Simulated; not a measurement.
**Geometry relaxation, with input and output: GaSbSi (part 1 of 3)**

- system: GaSbSi (slab, 3 atoms in the cell)
- method: DFT PBE+D3(BJ), scalar-relativistic, plane waves, PAW, PAW set soft_1, spin-polarised

The input holds or restrains some coordinates. Forces given for the steps count only the free coordinates. Figures and captions count atoms from 1; the log counts them from 0 in places.

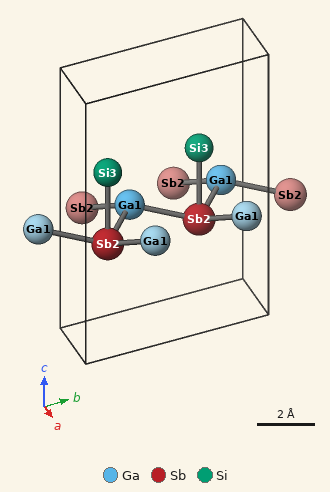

Fig. 1: The input geometry (ball-and-stick view of the 1 × 2 repeat of the cell, with the vacuum cut short, seen slightly off an axis; neighbours outside the cell are drawn fainter; atoms are numbered from 1 in the order of the input). An atom can appear more than once, as a periodic image.

**Results in brief**

| quantity | value |
| --- | --- |
| outcome | converged under the restraints of the input |
| electrons treated | 32 |
| free energy | −10901.5709 eV |
| work function, top face | 4.37 eV |
| work function, bottom face | 3.89 eV |
| Fermi energy | −0.610 eV |
| gap on the k-point mesh | none (metallic) |
| net moment of the cell | 0.00 μB |
| integrated absolute moment | 0.00 μB |
| final volume | 265.46 Å³ |
| work function (upper face) | 4.37 eV |
| largest force (length of the vector) at the end, held atoms and coordinates included | 1.285 eV/Å |
| hardware | 1 thread of Arm Neoverse V2, 24 GiB of memory available, shared host |
| wall time | 25 s |
| peak memory | 0.46 GiB |

Warnings of the run: some starting moments were not kept.

**Input file**
```yaml
crystal:
  lattice:
    - [4.3491655765, 0.0, 0.0]
    - [-2.1745827882, 3.7664878745, 0.0]
    - [0.0, 0.0, 16.2051451955]
  atoms:
    - { symbol: Ga, position: [0.3333333333, 0.6666666667, 0.2903488453] }
    - { symbol: Sb, position: [0.6666666667, 0.3333333333, 0.2468351842] }
    - { symbol: Si, position: [0.6666666667, 1.3333333333, 0.4099952839], spin: 2.0 }
basis:
  ecutwfc: 420
kpoints:
  mp_grid: { grid: [6, 6, 1] }
hamiltonian:
  xc: pbe
  pseudopotentials: { kind: paw, paw: { folder: soft_1 } }
  dispersion: d3bj
scf:
  occupations: { method: gaussian, width: 0.05 }
output:
  forces: true
  eigenvalues: true
  populations: true
magnetization:
  spin_polarized: true
relax:
  adjacent_minimum: "off"
  f_tol: 0.025
  max_steps: 16
  constraints: [{ sites: [0, 1] }, { sites: [2], fix: xy }]
efield:
  axis: 3
  dipole_correction: true
  ramp_width: 0.04
```

Launched with:
```bash
dft run input.yaml --threads 1 --pin off --max-ram 3072MiB --backend cpu --events-out ev --progress --plain --runs-dir out
```

**What the program printed**
```
Engine: dft, aarch64-unknown-linux-gnu
Pseudopotentials: kind: paw
Pseudopotential: Ga, paw, valence charge 13, recommended cutoff 420 eV (normal), [file]
Pseudopotential: Sb, paw, valence charge 15, recommended cutoff 420 eV (normal), [file]
Pseudopotential: Si, paw, valence charge 4, recommended cutoff 420 eV (normal), [file]
Functional definition: PBE
  parameter kappa = 0.804
  parameter beta = 0.06672455060314922
  exchange = pbe_x(kappa = kappa, mu = beta*pi^2/3)
  correlation = pbe_c(beta = beta)
Crystal: 3 atoms, lattice volume = 265.458 Å³
Basis set: ecut = 420 eV, 5209 PW (Γ), exchange–correlation on 60×60×240 points (8 copies of the dense FFT grid, shifted against one another)
Bands: 21, of which v1, the nominal top of the filled ones, is band 16 counted from 1 (15 counted from 0)
Symmetry: 6 space group operations
k-points: 7 of 36 (time reversal used)
Non-local potential: Ga, projectors of the file, l = 0: 2, l = 1: 2, l = 2: 3, l = 3: 1
Non-local potential: Sb, projectors of the file, l = 0: 2, l = 1: 2, l = 2: 2, l = 3: 1
Non-local potential: Si, projectors of the file, l = 0: 2, l = 1: 2, l = 2: 1
PAW form: soft (Blöchl's): semilocal exchange-correlation on the pseudo side does not see the compensation charge
PAW one-centre angular grid: Ga, 590 points (default); XC on 64 Gauss nodes
PAW one-centre angular grid: Sb, 590 points (default); XC on 64 Gauss nodes
PAW one-centre angular grid: Si, 110 points (default); XC on 64 Gauss nodes
Initial density: superposition of atomic densities (neutral atoms: chi_scale 0, normalization atom)
Starting moments: Σ|m| = 2 μB on 1 of 3 sites
Initial wavefunctions: pseudopotential atomic-orbital guess
Functional: x = pbe(κ = 0.804, μ = 0.2195149727645171), c = pbe(β = 0.06672455060314922)
iter 1 solved again at ethr=1.32e-3 eV; its pass at ethr=3.10e-3 eV (dr2=4.21e-1 eV) is discarded
```
